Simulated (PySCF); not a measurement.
# C2H6AlClO (SMILES C[CH2][Al]([OH])[Cl]) at BP86/def2-SVP

What is the vertical ionisation energy of C2H6AlClO at BP86/def2-SVP? Input form: a Python script.

The calculation is run with PySCF 2.14.0.

### 1 Starting point

C2H6AlClO: 11 atoms, total charge 0, spin state singlet. As SMILES, `C[CH2][Al]([OH])[Cl]`. Geometry: relaxed at PBE0-D4/def2-TZVP. This is one conformer, not always the lowest.

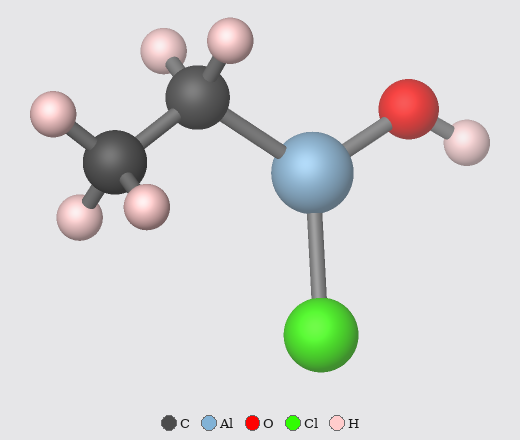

Viewed from a chosen angle; carbon dark grey, aluminium light blue, oxygen red, chlorine green, hydrogen pink.

### 2 A single-point energy at BP86/def2-SVP

Input file job.py:

```python
from pyscf import gto, dft

mol = gto.M(
    atom=[
    ('C', (-0.715800, -0.198300, -1.511900)),
    ('C', (-0.078900, -0.757500, -0.240900)),
    ('Al', (0.497300, 0.549600, 1.073200)),
    ('O', (1.222600, 0.046400, 2.513800)),
    ('Cl', (0.243300, 2.616300, 0.754300)),
    ('H', (-0.030700, 0.459000, -2.052600)),
    ('H', (-1.608200, 0.392300, -1.291500)),
    ('H', (-1.013100, -0.996400, -2.198100)),
    ('H', (0.794100, -1.375300, -0.485300)),
    ('H', (-0.768200, -1.442900, 0.267700)),
    ('H', (1.523100, 0.649800, 3.191600)),
],
    max_memory=1860,
    basis='def2-svp',
    verbose=3,
)

mf = dft.RKS(mol, xc='bp86')
mf.grids.level = 4
mf.conv_tol = 1e-10
mf.kernel()
if not mf.converged:
    mf = mf.newton().run(mf.mo_coeff, mf.mo_occ)

energy = mf.e_tot
print('E(%s) = %.9f' % ('BP86', energy))
```

Started as:

```sh
OMP_NUM_THREADS=1 python job.py
```

What it wrote:

```text
converged SCF energy = -857.529507444717
E(BP86) = -857.529507445
```

Run time: 26 s. Hardware: 1 thread of Arm Neoverse V1, shared host; peak memory 0.57 GiB.

### 3 The doublet cation, same level

Input file job.py:

```python
from pyscf import gto, dft

system = gto.M(
    atom='''
C     -1.352666    -0.374733    -2.857077
C     -0.149099    -1.431468    -0.455235
Al     0.939761     1.038593     2.028054
O      2.310379     0.087683     4.750394
Cl     0.459770     4.944090     1.425420
H     -0.058015     0.867384    -3.878852
H     -3.039058     0.741340    -2.440581
H     -1.914482    -1.882923    -4.153807
H      1.500632    -2.598940    -0.917084
H     -1.451688    -2.726686     0.505880
H      2.878242     1.227944     6.031250
''',
    verbose=4,
    charge=1,
    max_memory=1860,
    unit='bohr',
    spin=1,
    basis='def2-svp',
)

mf = dft.UKS(system, xc='bp86')
mf.grids.level = 4
mf.conv_tol = 1e-10
mf.kernel()
if not mf.converged:
    mf = mf.newton().run(mf.mo_coeff, mf.mo_occ)

etot = mf.e_tot
print('E = %.10f Eh' % etot)
```

Started as:

```sh
OMP_NUM_THREADS=1 python job.py
```

What it wrote:

```text
PySCF version 2.14.0

[... 138 lines left out ...]
converged SCF energy = -857.16855765401  <S^2> = 0.7519041  2S+1 = 2.0019032
E = -857.1685576540 Eh
```

Wall time 67 s (1 thread of Arm Neoverse V1, shared host); peak memory 0.6 GiB.

### 4 What came out

At BP86/def2-SVP:

| quantity | value |
| --- | --- |
| singlet C2H6AlClO: total energy | -857.52951 Eh |
| singlet C2H6AlClO: dipole moment | 0.75 D |
| singlet C2H6AlClO: HOMO energy | -6.81 eV |
| singlet C2H6AlClO: LUMO energy | -0.82 eV |
| singlet C2H6AlClO: HOMO–LUMO gap | 5.99 eV |
| doublet cation: total energy | -857.16856 Eh |
| doublet cation: HOMO energy (highest over α and β) | -12.87 eV |
| doublet cation: LUMO energy (lowest over α and β) | -12.74 eV |
| doublet cation: ⟨S²⟩ | 0.752 |
| vertical ionisation energy (to the doublet cation) | 9.822 eV |

The vertical ionisation energy comes to 9.82 eV (948 kJ/mol). −ε(HOMO) before ionisation, 6.81 eV, is 3.01 eV below this ionisation energy. Mulliken charges (singlet C2H6AlClO) run from -0.40 on O4 to +0.66 on Al3.
